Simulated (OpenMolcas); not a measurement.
# B2NH7 (mu-NH2-B2H5): B3LYP/6-31G(d) (Cartesian functions)

We compute energy and forces of B2NH7 (mu-NH2-B2H5). 

The calculation is run with OpenMolcas 26.06.

4 further runs of the same task are left out: 3 that didn't finish, 1 set aside as unsound or not needed.

## 1. The system as given

B2NH7: 10 atoms, total charge 0, spin state singlet. The shape is that of a GFN2-xTB optimisation.

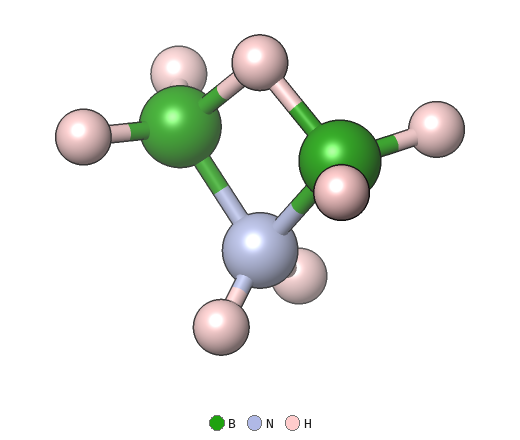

The structure, seen from a chosen angle (boron green, nitrogen light blue, hydrogen pink).

## 2. Energy and forces at B3LYP/6-31G(d) (Cartesian functions)

File input.xyz:

```xyz
10

B      0.610040     0.718790    -0.405110
N     -0.689730     0.383640     0.370470
B     -0.073060    -1.016690     0.116980
H      0.997740    -0.555620    -0.537630
H      0.411470     1.135930    -1.489330
H      1.420560     1.261220     0.256260
H     -0.739630     0.691800     1.330740
H     -1.562120     0.586200    -0.095940
H      0.317500    -1.537810     1.099080
H     -0.692760    -1.667450    -0.645510
```

File mol.input:

```
&gateway
 baslib = $CurrDir
 coord = input.xyz
 basis = 6-31Gs
 group = NoSym

&seward
 gridinput
 Grid=UltraFine
 End of Grid

&scf
 ksdft = B3LYP
 thresholds = 1e-10 1e-07 1e-07 1e-05
 prorbitals = 1 2

&alaska
```

The basis set 6-31G* is read from a file made from the Basis Set Exchange's data (not shown).

Started as:

```bash
$ export MOLCAS_MEM=1860
$ pymolcas mol.input > mol.log
```

Standard output:

```text
--- Start Module: gateway ---
[...]
--- Stop Module: gateway /rc=_RC_ALL_IS_WELL_ ---
[...]
      Basis functions           59
[...]
--- Start Module: scf ---
[...]
       Convergence after  12 Iterations
[...]
::    Total KS-DFT energy                            -108.7009606620
[...]
      Total spin, S                                     0.0000000000
[...]
      Total electronic charge=   24.000000
      Total            charge=   -0.000000
[...]
      Dipole Moment (debye):
      Origin of the operator (angstrom)=   -0.0834    0.0466    0.0449
                   X= -2.2460E+00               Y=  1.2489E+00               Z=  1.2036E+00           Total=  2.8377E+00
      Quadrupole Moment (debye*angstrom):
[...]
--- Stop Module: scf /rc=_RC_ALL_IS_WELL_ ---
[...]
--- Start Module: alaska ---
[...]
 *              Molecular gradients               *
 **************************************************
  Irreducible representation: a
 ------------------------------------------------------------------------------------------
                              X                       Y                       Z
 ------------------------------------------------------------------------------------------
  B1                5.38970939639238E-03   -3.21269551124548E-04   -3.07459537983412E-03
  N2                7.67181922558002E-03   -4.09472055119764E-03   -3.97273143267896E-03
  B3                3.81505362285106E-03   -4.75719069135572E-03   -1.86420050402231E-03
  H4               -5.25624607614628E-03    2.75642657717934E-03    2.83231190635203E-03
  H5                6.26911300086019E-04    1.51474367802296E-03    9.53902782036575E-03
  H6               -8.05344334210778E-03    3.70286405113607E-04   -5.44235893005274E-03
  H7               -1.12794085623358E-03   -7.45002912169390E-04   -3.92082091787405E-03
  H8                2.88152764320504E-03   -2.83359660994464E-04    2.91216851491827E-03
[...]
--- Stop Module: alaska /rc=_RC_ALL_IS_WELL_ ---
[...]
```

Run time: 29 s. Hardware: 1 thread of Intel Xeon Platinum 8488C (Sapphire Rapids), shared host; peak memory 0.39 GiB.

## 3. Results

Level: B3LYP/6-31G* (Cartesian functions).

| quantity | value |
| --- | --- |
| total energy | -108.70096 Eh |
| dipole moment | 2.84 D |
| HOMO energy | -8.51 eV |
| LUMO energy | 1.34 eV |
| HOMO–LUMO gap | 9.85 eV |
| largest force on an atom | 0.500 eV/Å |

**Reading.** Mulliken charges run from -0.64 on N2 to +0.36 on H7. The largest force is 0.50 eV/Å: the shape isn't a stationary point for this species at this level.
